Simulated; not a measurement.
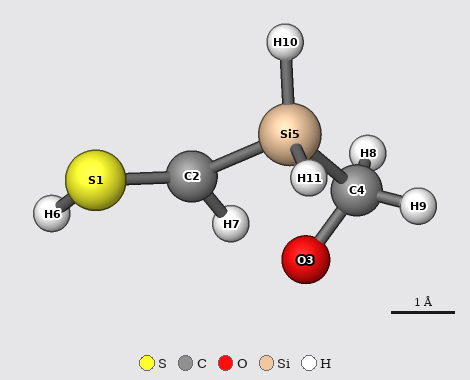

Figure 1. The input geometry (ball-and-stick view, seen at a tilt; atoms are numbered from 1 in the order of the input).

**Run report: C₂H₆OSSi, molecular dynamics (part 1 of 2)**

The run: molecular dynamics of C₂H₆OSSi. Method and program: RKS B3LYP/def2-SVP.

It belongs to a series of runs on one base structure; here: dynamics from the highest image of the converged band. Figures and captions count atoms from 1; the log counts them from 0 in places.

Output:
```
Engine: dft, x86_64-unknown-linux-gnu
Functional definition: B3LYP
  parameter a0 = 0.2
  parameter ax = 0.72
  parameter ac = 0.81
  exchange = (1 - a0 - ax)*slater_x + ax*b88_x + a0*exact_x
  correlation = (1 - ac)*vwn_rpa_c + ac*lyp_c
1148 factors; integrals over basis functions are off by at most 4.0e-4 eV
mean field evaluation 1: about -22908.0066 eV, gradient 6.8e1 eV
mean field evaluation 2: about -22749.2298 eV, gradient 2.1e2 eV
mean field evaluation 4: about -22917.5919 eV, gradient 3.4e1 eV
mean field evaluation 8: about -22920.0495 eV, gradient 2.9e-1 eV
mean field evaluation 16: about -22920.0653 eV, gradient 1.9e-4 eV
mean field -22920.06533863 eV, -842.2968654165 hartree, gradient 7.3e-5 eV, S^2 0.000000; 0 other end points of the search recorded, 0 dependent functions left out
the calculation of the forces begins
reference -22920.06558385 eV, -842.2968744281 hartree; 28, 28 occupied and 80, 80 virtual orbitals, 1148 factors
md step     0: t =     0.00 fs  T =   300.0 K  F+E_penalty+E_count = -22920.06533863 eV  E_kin = 0.349002 eV  conserved = -22919.71633664 eV  (30 SCF iters)
these checks for a lower state are left out or cut short: starts, cluster_reference, orbital_swaps, neighbouring_geometries, increment
1148 factors; integrals over basis functions are off by at most 4.0e-4 eV
mean field -22920.06031868 eV, -842.2966809367 hartree, gradient 1.7e-5 eV, S^2 0.000000; 0 other end points of the search recorded, 0 dependent functions left out
the calculation of the forces begins
reference -22920.06056391 eV, -842.2966899487 hartree; 28, 28 occupied and 80, 80 virtual orbitals, 1148 factors
md step     1: t =     0.50 fs  T =   295.7 K  F+E_penalty+E_count = -22920.06031868 eV  E_kin = 0.344005 eV  conserved = -22919.71631384 eV  (34 SCF iters)
[... from here on the SCF iterations and repeated set-up lines of each step are left out, up to the last step ...]
md step     2: t =     1.00 fs  T =   283.4 K  F+E_penalty+E_count = -22920.04591726 eV  E_kin = 0.329732 eV  conserved = -22919.71618502 eV  (34 SCF iters)
md step     3: t =     1.50 fs  T =   265.0 K  F+E_penalty+E_count = -22920.02427050 eV  E_kin = 0.308303 eV  conserved = -22919.71596754 eV  (34 SCF iters)
md step     4: t =     2.00 fs  T =   243.4 K  F+E_penalty+E_count = -22919.99887985 eV  E_kin = 0.283175 eV  conserved = -22919.71570480 eV  (34 SCF iters)
md step     5: t =     2.50 fs  T =   222.2 K  F+E_penalty+E_count = -22919.97391979 eV  E_kin = 0.258461 eV  conserved = -22919.71545877 eV  (35 SCF iters)
md step     6: t =     3.00 fs  T =   204.6 K  F+E_penalty+E_count = -22919.95327779 eV  E_kin = 0.237988 eV  conserved = -22919.71529026 eV  (35 SCF iters)
md step     7: t =     3.50 fs  T =   192.9 K  F+E_penalty+E_count = -22919.93961866 eV  E_kin = 0.224381 eV  conserved = -22919.71523779 eV  (34 SCF iters)
md step     8: t =     4.00 fs  T =   187.8 K  F+E_penalty+E_count = -22919.93380244 eV  E_kin = 0.218501 eV  conserved = -22919.71530145 eV  (33 SCF iters)
md step     9: t =     4.50 fs  T =   188.6 K  F+E_penalty+E_count = -22919.93487572 eV  E_kin = 0.219430 eV  conserved = -22919.71544590 eV  (34 SCF iters)
md step    10: t =     5.00 fs  T =   193.4 K  F+E_penalty+E_count = -22919.94060739 eV  E_kin = 0.224991 eV  conserved = -22919.71561624 eV  (34 SCF iters)
md step    11: t =     5.50 fs  T =   199.9 K  F+E_penalty+E_count = -22919.94832660 eV  E_kin = 0.232567 eV  conserved = -22919.71575988 eV  (33 SCF iters)
md step    12: t =     6.00 fs  T =   206.2 K  F+E_penalty+E_count = -22919.95573724 eV  E_kin = 0.239894 eV  conserved = -22919.71584328 eV  (34 SCF iters)
md step    13: t =     6.50 fs  T =   211.1 K  F+E_penalty+E_count = -22919.96145682 eV  E_kin = 0.245600 eV  conserved = -22919.71585648 eV  (34 SCF iters)
md step    14: t =     7.00 fs  T =   214.4 K  F+E_penalty+E_count = -22919.96519059 eV  E_kin = 0.249380 eV  conserved = -22919.71581016 eV  (34 SCF iters)
md step    15: t =     7.50 fs  T =   216.5 K  F+E_penalty+E_count = -22919.96758769 eV  E_kin = 0.251860 eV  conserved = -22919.71572746 eV  (34 SCF iters)
md step    16: t =     8.00 fs  T =   218.6 K  F+E_penalty+E_count = -22919.96990178 eV  E_kin = 0.254269 eV  conserved = -22919.71563277 eV  (33 SCF iters)
md step    17: t =     8.50 fs  T =   221.8 K  F+E_penalty+E_count = -22919.97359724 eV  E_kin = 0.258048 eV  conserved = -22919.71554962 eV  (32 SCF iters)
md step    18: t =     9.00 fs  T =   227.4 K  F+E_penalty+E_count = -22919.97998488 eV  E_kin = 0.264491 eV  conserved = -22919.71549392 eV  (33 SCF iters)
md step    19: t =     9.50 fs  T =   235.9 K  F+E_penalty+E_count = -22919.98995573 eV  E_kin = 0.274479 eV  conserved = -22919.71547687 eV  (34 SCF iters)
md step    20: t =    10.00 fs  T =   247.8 K  F+E_penalty+E_count = -22920.00381439 eV  E_kin = 0.288312 eV  conserved = -22919.71550208 eV  (34 SCF iters)
md step    21: t =    10.50 fs  T =   262.7 K  F+E_penalty+E_count = -22920.02121585 eV  E_kin = 0.305649 eV  conserved = -22919.71556707 eV  (34 SCF iters)
md step    22: t =    11.00 fs  T =   279.8 K  F+E_penalty+E_count = -22920.04118888 eV  E_kin = 0.325522 eV  conserved = -22919.71566646 eV  (34 SCF iters)
md step    23: t =    11.50 fs  T =   297.8 K  F+E_penalty+E_count = -22920.06222820 eV  E_kin = 0.346438 eV  conserved = -22919.71578978 eV  (33 SCF iters)
md step    24: t =    12.00 fs  T =   315.1 K  F+E_penalty+E_count = -22920.08246234 eV  E_kin = 0.366539 eV  conserved = -22919.71592337 eV  (34 SCF iters)
md step    25: t =    12.50 fs  T =   329.9 K  F+E_penalty+E_count = -22920.09989063 eV  E_kin = 0.383843 eV  conserved = -22919.71604738 eV  (34 SCF iters)
md step    26: t =    13.00 fs  T =   340.9 K  F+E_penalty+E_count = -22920.11269529 eV  E_kin = 0.396556 eV  conserved = -22919.71613893 eV  (35 SCF iters)
md step    27: t =    13.50 fs  T =   346.8 K  F+E_penalty+E_count = -22920.11959376 eV  E_kin = 0.403417 eV  conserved = -22919.71617684 eV  (36 SCF iters)
md step    28: t =    14.00 fs  T =   347.3 K  F+E_penalty+E_count = -22920.12015816 eV  E_kin = 0.404009 eV  conserved = -22919.71614883 eV  (35 SCF iters)
md step    29: t =    14.50 fs  T =   342.9 K  F+E_penalty+E_count = -22920.11498556 eV  E_kin = 0.398925 eV  conserved = -22919.71606039 eV  (36 SCF iters)
md step    30: t =    15.00 fs  T =   335.0 K  F+E_penalty+E_count = -22920.10559731 eV  E_kin = 0.389661 eV  conserved = -22919.71593617 eV  (35 SCF iters)
md step    31: t =    15.50 fs  T =   325.1 K  F+E_penalty+E_count = -22920.09403777 eV  E_kin = 0.378223 eV  conserved = -22919.71581507 eV  (35 SCF iters)
md step    32: t =    16.00 fs  T =   315.1 K  F+E_penalty+E_count = -22920.08227898 eV  E_kin = 0.366546 eV  conserved = -22919.71573324 eV  (34 SCF iters)
md step    33: t =    16.50 fs  T =   306.0 K  F+E_penalty+E_count = -22920.07167393 eV  E_kin = 0.355967 eV  conserved = -22919.71570709 eV  (35 SCF iters)
md step    34: t =    17.00 fs  T =   298.3 K  F+E_penalty+E_count = -22920.06270290 eV  E_kin = 0.346976 eV  conserved = -22919.71572733 eV  (35 SCF iters)
md step    35: t =    17.50 fs  T =   291.7 K  F+E_penalty+E_count = -22920.05510718 eV  E_kin = 0.339340 eV  conserved = -22919.71576683 eV  (35 SCF iters)
md step    36: t =    18.00 fs  T =   285.8 K  F+E_penalty+E_count = -22920.04829468 eV  E_kin = 0.332497 eV  conserved = -22919.71579732 eV  (33 SCF iters)
md step    37: t =    18.50 fs  T =   280.2 K  F+E_penalty+E_count = -22920.04176898 eV  E_kin = 0.325965 eV  conserved = -22919.71580441 eV  (35 SCF iters)
md step    38: t =    19.00 fs  T =   274.7 K  F+E_penalty+E_count = -22920.03536554 eV  E_kin = 0.319575 eV  conserved = -22919.71579046 eV  (35 SCF iters)
md step    39: t =    19.50 fs  T =   269.5 K  F+E_penalty+E_count = -22920.02923783 eV  E_kin = 0.313470 eV  conserved = -22919.71576795 eV  (35 SCF iters)
md step    40: t =    20.00 fs  T =   264.7 K  F+E_penalty+E_count = -22920.02368147 eV  E_kin = 0.307931 eV  conserved = -22919.71575016 eV  (35 SCF iters)
md step    41: t =    20.50 fs  T =   260.6 K  F+E_penalty+E_count = -22920.01893684 eV  E_kin = 0.303193 eV  conserved = -22919.71574429 eV  (35 SCF iters)
md step    42: t =    21.00 fs  T =   257.3 K  F+E_penalty+E_count = -22920.01507348 eV  E_kin = 0.299323 eV  conserved = -22919.71575024 eV  (35 SCF iters)
md step    43: t =    21.50 fs  T =   254.6 K  F+E_penalty+E_count = -22920.01198037 eV  E_kin = 0.296217 eV  conserved = -22919.71576295 eV  (35 SCF iters)
md step    44: t =    22.00 fs  T =   252.4 K  F+E_penalty+E_count = -22920.00942747 eV  E_kin = 0.293650 eV  conserved = -22919.71577782 eV  (35 SCF iters)
md step    45: t =    22.50 fs  T =   250.4 K  F+E_penalty+E_count = -22920.00713573 eV  E_kin = 0.291344 eV  conserved = -22919.71579203 eV  (35 SCF iters)
md step    46: t =    23.00 fs  T =   248.4 K  F+E_penalty+E_count = -22920.00481837 eV  E_kin = 0.289012 eV  conserved = -22919.71580662 eV  (35 SCF iters)
md step    47: t =    23.50 fs  T =   246.1 K  F+E_penalty+E_count = -22920.00217712 eV  E_kin = 0.286354 eV  conserved = -22919.71582285 eV  (35 SCF iters)
md step    48: t =    24.00 fs  T =   243.3 K  F+E_penalty+E_count = -22919.99888265 eV  E_kin = 0.283040 eV  conserved = -22919.71584216 eV  (34 SCF iters)
md step    49: t =    24.50 fs  T =   239.6 K  F+E_penalty+E_count = -22919.99457048 eV  E_kin = 0.278709 eV  conserved = -22919.71586172 eV  (35 SCF iters)
md step    50: t =    25.00 fs  T =   234.7 K  F+E_penalty+E_count = -22919.98890005 eV  E_kin = 0.273027 eV  conserved = -22919.71587320 eV  (35 SCF iters)
md step    51: t =    25.50 fs  T =   228.5 K  F+E_penalty+E_count = -22919.98169594 eV  E_kin = 0.265833 eV  conserved = -22919.71586263 eV  (35 SCF iters)
md step    52: t =    26.00 fs  T =   221.2 K  F+E_penalty+E_count = -22919.97315961 eV  E_kin = 0.257344 eV  conserved = -22919.71581588 eV  (35 SCF iters)
md step    53: t =    26.50 fs  T =   213.5 K  F+E_penalty+E_count = -22919.96408062 eV  E_kin = 0.248355 eV  conserved = -22919.71572520 eV  (35 SCF iters)
md step    54: t =    27.00 fs  T =   206.6 K  F+E_penalty+E_count = -22919.95593676 eV  E_kin = 0.240339 eV  conserved = -22919.71559727 eV  (35 SCF iters)
md step    55: t =    27.50 fs  T =   202.3 K  F+E_penalty+E_count = -22919.95076187 eV  E_kin = 0.235302 eV  conserved = -22919.71545958 eV  (33 SCF iters)
md step    56: t =    28.00 fs  T =   202.3 K  F+E_penalty+E_count = -22919.95071366 eV  E_kin = 0.235360 eV  conserved = -22919.71535381 eV  (35 SCF iters)
md step    57: t =    28.50 fs  T =   208.1 K  F+E_penalty+E_count = -22919.95742424 eV  E_kin = 0.242102 eV  conserved = -22919.71532261 eV  (34 SCF iters)
md step    58: t =    29.00 fs  T =   220.0 K  F+E_penalty+E_count = -22919.97135479 eV  E_kin = 0.255965 eV  conserved = -22919.71538984 eV  (35 SCF iters)
md step    59: t =    29.50 fs  T =   237.2 K  F+E_penalty+E_count = -22919.99144493 eV  E_kin = 0.275898 eV  conserved = -22919.71554663 eV  (34 SCF iters)
md step    60: t =    30.00 fs  T =   257.4 K  F+E_penalty+E_count = -22920.01524877 eV  E_kin = 0.299494 eV  conserved = -22919.71575500 eV  (34 SCF iters)
md step    61: t =    30.50 fs  T =   278.1 K  F+E_penalty+E_count = -22920.03951994 eV  E_kin = 0.323557 eV  conserved = -22919.71596265 eV  (34 SCF iters)
md step    62: t =    31.00 fs  T =   296.5 K  F+E_penalty+E_count = -22920.06101537 eV  E_kin = 0.344893 eV  conserved = -22919.71612189 eV  (34 SCF iters)
md step    63: t =    31.50 fs  T =   310.3 K  F+E_penalty+E_count = -22920.07722867 eV  E_kin = 0.361024 eV  conserved = -22919.71620485 eV  (34 SCF iters)
md step    64: t =    32.00 fs  T =   318.6 K  F+E_penalty+E_count = -22920.08684379 eV  E_kin = 0.370641 eV  conserved = -22919.71620326 eV  (35 SCF iters)
md step    65: t =    32.50 fs  T =   321.3 K  F+E_penalty+E_count = -22920.08986648 eV  E_kin = 0.373738 eV  conserved = -22919.71612835 eV  (35 SCF iters)
md step    66: t =    33.00 fs  T =   319.3 K  F+E_penalty+E_count = -22920.08747204 eV  E_kin = 0.371471 eV  conserved = -22919.71600081 eV  (34 SCF iters)
md step    67: t =    33.50 fs  T =   314.5 K  F+E_penalty+E_count = -22920.08167622 eV  E_kin = 0.365829 eV  conserved = -22919.71584756 eV  (35 SCF iters)
md step    68: t =    34.00 fs  T =   308.8 K  F+E_penalty+E_count = -22920.07490624 eV  E_kin = 0.359209 eV  conserved = -22919.71569729 eV  (34 SCF iters)
md step    69: t =    34.50 fs  T =   304.3 K  F+E_penalty+E_count = -22920.06954301 eV  E_kin = 0.353966 eV  conserved = -22919.71557665 eV  (35 SCF iters)
md step    70: t =    35.00 fs  T =   302.6 K  F+E_penalty+E_count = -22920.06749645 eV  E_kin = 0.351990 eV  conserved = -22919.71550634 eV  (35 SCF iters)
md step    71: t =    35.50 fs  T =   304.6 K  F+E_penalty+E_count = -22920.06987720 eV  E_kin = 0.354380 eV  conserved = -22919.71549747 eV  (34 SCF iters)
md step    72: t =    36.00 fs  T =   310.5 K  F+E_penalty+E_count = -22920.07682150 eV  E_kin = 0.361272 eV  conserved = -22919.71554909 eV  (34 SCF iters)
md step    73: t =    36.50 fs  T =   319.6 K  F+E_penalty+E_count = -22920.08750475 eV  E_kin = 0.371856 eV  conserved = -22919.71564922 eV  (34 SCF iters)
md step    74: t =    37.00 fs  T =   330.6 K  F+E_penalty+E_count = -22920.10033907 eV  E_kin = 0.384563 eV  conserved = -22919.71577574 eV  (35 SCF iters)
md step    75: t =    37.50 fs  T =   341.6 K  F+E_penalty+E_count = -22920.11332451 eV  E_kin = 0.397424 eV  conserved = -22919.71590067 eV  (34 SCF iters)
md step    76: t =    38.00 fs  T =   351.1 K  F+E_penalty+E_count = -22920.12449371 eV  E_kin = 0.408499 eV  conserved = -22919.71599464 eV  (34 SCF iters)
md step    77: t =    38.50 fs  T =   357.9 K  F+E_penalty+E_count = -22920.13238012 eV  E_kin = 0.416349 eV  conserved = -22919.71603133 eV  (34 SCF iters)
md step    78: t =    39.00 fs  T =   361.4 K  F+E_penalty+E_count = -22920.13642935 eV  E_kin = 0.420435 eV  conserved = -22919.71599479 eV  (34 SCF iters)
md step    79: t =    39.50 fs  T =   362.2 K  F+E_penalty+E_count = -22920.13724664 eV  E_kin = 0.421362 eV  conserved = -22919.71588489 eV  (34 SCF iters)
md step    80: t =    40.00 fs  T =   361.8 K  F+E_penalty+E_count = -22920.13657502 eV  E_kin = 0.420850 eV  conserved = -22919.71572491 eV  (33 SCF iters)
md step    81: t =    40.50 fs  T =   362.2 K  F+E_penalty+E_count = -22920.13692011 eV  E_kin = 0.421361 eV  conserved = -22919.71555925 eV  (33 SCF iters)
md step    82: t =    41.00 fs  T =   365.7 K  F+E_penalty+E_count = -22920.14085778 eV  E_kin = 0.425416 eV  conserved = -22919.71544151 eV  (33 SCF iters)
md step    83: t =    41.50 fs  T =   373.8 K  F+E_penalty+E_count = -22920.15021329 eV  E_kin = 0.434800 eV  conserved = -22919.71541367 eV  (34 SCF iters)
md step    84: t =    42.00 fs  T =   386.8 K  F+E_penalty+E_count = -22920.16541894 eV  E_kin = 0.449931 eV  conserved = -22919.71548778 eV  (34 SCF iters)
md step    85: t =    42.50 fs  T =   403.7 K  F+E_penalty+E_count = -22920.18532394 eV  E_kin = 0.469683 eV  conserved = -22919.71564108 eV  (34 SCF iters)
md step    86: t =    43.00 fs  T =   422.7 K  F+E_penalty+E_count = -22920.20753396 eV  E_kin = 0.491707 eV  conserved = -22919.71582687 eV  (34 SCF iters)
md step    87: t =    43.50 fs  T =   441.1 K  F+E_penalty+E_count = -22920.22911621 eV  E_kin = 0.513120 eV  conserved = -22919.71599597 eV  (33 SCF iters)
md step    88: t =    44.00 fs  T =   456.7 K  F+E_penalty+E_count = -22920.24736280 eV  E_kin = 0.531250 eV  conserved = -22919.71611268 eV  (34 SCF iters)
md step    89: t =    44.50 fs  T =   467.8 K  F+E_penalty+E_count = -22920.26035266 eV  E_kin = 0.544189 eV  conserved = -22919.71616343 eV  (34 SCF iters)
md step    90: t =    45.00 fs  T =   473.7 K  F+E_penalty+E_count = -22920.26719030 eV  E_kin = 0.551038 eV  conserved = -22919.71615258 eV  (33 SCF iters)
md step    91: t =    45.50 fs  T =   474.4 K  F+E_penalty+E_count = -22920.26796068 eV  E_kin = 0.551865 eV  conserved = -22919.71609539 eV  (34 SCF iters)
md step    92: t =    46.00 fs  T =   470.6 K  F+E_penalty+E_count = -22920.26350887 eV  E_kin = 0.547498 eV  conserved = -22919.71601060 eV  (33 SCF iters)
```

Timing: the B3LYP/def2-SVP dynamics run behind this (11 atoms in its input) took 3.5 min on 2 threads of Intel Xeon Platinum 8488C (Sapphire Rapids), with a peak memory of 0.25 GiB. The command was `dft run input.yaml --threads 2 --pin off --max-ram 3072MiB --backend cpu --events-out ev --progress --plain --runs-dir out`. The host was shared, so the time is rough. The program was a development build.
